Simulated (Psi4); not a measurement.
**USVWN5/def2-SVPD run of C2H5S (SMILES [CH2]SC)**

Aim: the vertical doublet–quartet gap of C2H5S at USVWN5/def2-SVPD, from 2 runs. The job is set up through a Python script.

The results are computed with Psi4 1.11.

1 further run of the same task is left out (set aside as unsound or not needed).

### Step 1. The molecule

The species is C2H5S (8 atoms), meant as a doublet with charge 0. As SMILES, `[CH2]SC`. The coordinates come from a PBE0-D4/def2-TZVP relaxation. This is one conformer, not always the lowest.

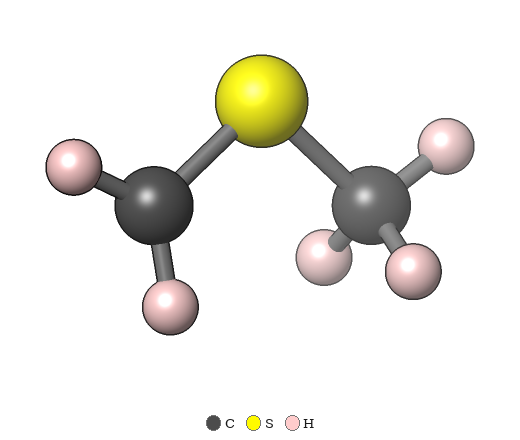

The structure, seen from a chosen angle (carbon dark grey, sulfur yellow, hydrogen pink).

### Step 2. A single-point energy at USVWN5/def2-SVPD

File c2h5s.xyz:

```xyz
8
C2H5S
C     -0.766700     1.107100    -0.688200
S      0.844300     0.622200    -0.483100
C      0.650100    -0.872700     0.489300
H     -1.572500     0.620600    -0.157700
H     -0.947600     1.994700    -1.276200
H      0.157500    -0.650800     1.437000
H      1.649000    -1.260500     0.688000
H      0.077800    -1.617600    -0.064800
```

File job.py:

```python
import psi4

psi4.set_memory('1600 MB')
psi4.set_num_threads(1)
psi4.core.set_output_file('psi4.out', False)

with open('c2h5s.xyz') as f:
    atoms = ''.join(f.readlines()[2:])
geom = psi4.geometry('0 2\n' + atoms + 'symmetry c1')

options = {'basis': 'def2-SVPD', 'reference': 'uks', 'puream': True, 'e_convergence': 1e-09, 'd_convergence': 1e-08, 'scf_type': 'pk', 'dft_radial_points': 99, 'dft_spherical_points': 590, 'maxiter': 200}
psi4.set_options(options)

e, wfn = psi4.energy("scf", dft_functional={"name": "SVWN5", "x_functionals": {"LDA_X": {}}, "c_functionals": {"LDA_C_VWN": {}}}, return_wfn=True)
psi4.oeprop(wfn, "MAYER_INDICES", "MULLIKEN_CHARGES", "QUADRUPOLE", title="SCF")
print(f'scf energy: {e:.10f} Eh')
```

Command:

```console
$ python job.py
```

psi4.out:

```text
[...]
  Running in c1 symmetry.
[...]
  Nuclear repulsion =  104.731076808614020
[...]
  Multiplicity = 2
[...]
  Nalpha       = 17
  Nbeta        = 16
[...]
    Number of basis functions: 107
[...]
   @UKS iter   1:  -474.54239830089494    2.07939e-01   9.05246e-03 DIIS/ADIIS
[...]
   @UKS iter  14:  -475.04711437390932   -1.47793e-12   3.98909e-09 DIIS
[...]
   @S^2 Observed:                7.519813755E-01
[...]
  @UKS Final Energy:  -475.04711437390932
   => Energetics <=
    Nuclear Repulsion Energy =            104.7310768086140200
    One-Electron Energy =                -862.4474152081295415
    Two-Electron Energy =                 318.8260393147206173
    DFT Exchange-Correlation Energy =     -36.1568152891144408
    Empirical Dispersion Energy =           0.0000000000000000
    VV10 Nonlocal Energy =                  0.0000000000000000
    Total Energy =                       -475.0471143739093236
[...]
 Multipole Moments:
 ------------------------------------------------------------------------------------
     Multipole            Electronic (a.u.)      Nuclear  (a.u.)        Total (a.u.)
 ------------------------------------------------------------------------------------
 L = 1.  Multiply by 2.5417464519 to convert [e a0] to [Debye]
 Dipole X            :          2.4188480           -2.5017170           -0.0828690
 Dipole Y            :          2.0526543           -2.5231718           -0.4705175
 Dipole Z            :         -1.5479728            1.9033648            0.3553919
 Magnitude           :                                                    0.5954472
 L = 2.  Multiply by 1.3450342976 to convert [e a0^2] to [Debye ang]
 Quadrupole XX       :        -88.4613888           68.3910600          -20.0703288
 Quadrupole XY       :         31.6628226          -32.3729663           -0.7101438
[...]
  Mulliken Charges: (a.u.)
   Center  Symbol    Alpha    Beta     Spin     Total
       1     C     3.12011  2.38593  0.73417  0.49396
       2     S     8.25119  7.97744  0.27375 -0.22863
       3     C     2.91256  2.91520 -0.00264  0.17224
       4     H     0.57259  0.58938 -0.01679 -0.16197
       5     H     0.64640  0.66009 -0.01369 -0.30649
       6     H     0.48306  0.47188  0.01118  0.04506
       7     H     0.53012  0.52941  0.00071 -0.05953
       8     H     0.48397  0.47067  0.01330  0.04535
   Total alpha = 17.00000, Total beta = 16.00000, Total charge =  0.00000
[...]
```

Standard output:

```text
scf energy: -475.0471143739 Eh
```

Wall time 29 s (1 thread of AMD EPYC 9R45 (Zen 5), shared host); peak memory 0.59 GiB.

### Step 3. The quartet at the same level

c2h5s.xyz is that of step 2.

File c2h5s.py:

```python
import psi4

psi4.set_memory('1600 MB')
psi4.set_num_threads(1)
psi4.core.set_output_file('psi4.out', False)

with open('c2h5s.xyz') as f:
    atoms = ''.join(f.readlines()[2:])
m = psi4.geometry('0 4\n' + atoms + 'symmetry c1')

options = {'basis': 'def2-SVPD', 'reference': 'uks', 'puream': True, 'e_convergence': 1e-09, 'd_convergence': 1e-08, 'scf_type': 'pk', 'dft_radial_points': 99, 'dft_spherical_points': 590, 'maxiter': 200}
psi4.set_options(options)

e_tot, wfn = psi4.energy("scf", dft_functional={"name": "SVWN5", "x_functionals": {"LDA_X": {}}, "c_functionals": {"LDA_C_VWN": {}}}, return_wfn=True)
psi4.oeprop(wfn, "QUADRUPOLE", "MAYER_INDICES", "LOWDIN_CHARGES", title="SCF")
print('E =', round(e_tot, 9))
```

Command:

```console
$ python c2h5s.py
```

psi4.out:

```text
[...]
  Running in c1 symmetry.
[...]
  Nuclear repulsion =  104.731076808614020
[...]
  Multiplicity = 4
[...]
  Nalpha       = 18
  Nbeta        = 15
[...]
    Number of basis functions: 107
[...]
   @UKS iter   1:  -474.34210627405855    4.08231e-01   8.61055e-03 DIIS/ADIIS
[...]
   @UKS iter  15:  -474.81059686320549   -3.80851e-12   8.41534e-09 DIIS
[...]
   @S^2 Observed:                3.752947767E+00
[...]
    Orbital Energies [Eh]
    ---------------------
    Alpha Occupied:
       1A    -87.787101     2A     -9.848168     3A     -9.812622
       4A     -7.725538     5A     -5.789607     6A     -5.783170
       7A     -5.779915     8A     -0.803733     9A     -0.662412
      10A     -0.569470    11A     -0.449429    12A     -0.434693
      13A     -0.428859    14A     -0.372728    15A     -0.336086
      16A     -0.333384    17A     -0.194986    18A     -0.042043
    Alpha Virtual:
      19A     -0.019895    20A     -0.009239    21A      0.018191
      22A      0.022999    23A      0.034284    24A      0.038191
      25A      0.055199    26A      0.068319    27A      0.098609
[...]
  @UKS Final Energy:  -474.81059686320549
   => Energetics <=
    Nuclear Repulsion Energy =            104.7310768086140200
    One-Electron Energy =                -861.0221167601013121
    Two-Electron Energy =                 317.6029373549312709
    DFT Exchange-Correlation Energy =     -36.1224942666495039
    Empirical Dispersion Energy =           0.0000000000000000
    VV10 Nonlocal Energy =                  0.0000000000000000
    Total Energy =                       -474.8105968632054896
[...]
 Multipole Moments:
 ------------------------------------------------------------------------------------
     Multipole            Electronic (a.u.)      Nuclear  (a.u.)        Total (a.u.)
 ------------------------------------------------------------------------------------
 L = 1.  Multiply by 2.5417464519 to convert [e a0] to [Debye]
 Dipole X            :          1.8375578           -2.5017170           -0.6641593
 Dipole Y            :          2.3296415           -2.5231718           -0.1935302
 Dipole Z            :         -1.7099275            1.9033648            0.1934373
 Magnitude           :                                                    0.7183171
 L = 2.  Multiply by 1.3450342976 to convert [e a0^2] to [Debye ang]
 Quadrupole XX       :        -90.6173965           68.3910600          -22.2263365
 Quadrupole XY       :         31.2493259          -32.3729663           -1.1236404
[...]
```

On the terminal:

```text
E = -474.810596863
```

Run time: 29 s. Hardware: 1 thread of AMD EPYC 9R45 (Zen 5), shared host; peak memory 0.59 GiB.

### Step 4. What came out

At USVWN5/def2-SVPD:

| quantity | value |
| --- | --- |
| doublet: total energy | -475.04711 Eh |
| doublet: dipole moment | 1.51 D |
| doublet: HOMO energy (highest over α and β) | -3.69 eV |
| doublet: LUMO energy (lowest over α and β) | -2.68 eV |
| doublet: ⟨S²⟩ | 0.752 |
| quartet: total energy | -474.81060 Eh |
| quartet: dipole moment | 1.83 D |
| quartet: HOMO energy (highest over α and β) | -1.14 eV |
| quartet: ⟨S²⟩ | 3.753 |
| vertical energy of the quartet above the doublet | 6.436 eV |

At this shape the quartet lies 6.44 eV (621 kJ/mol) above the doublet.
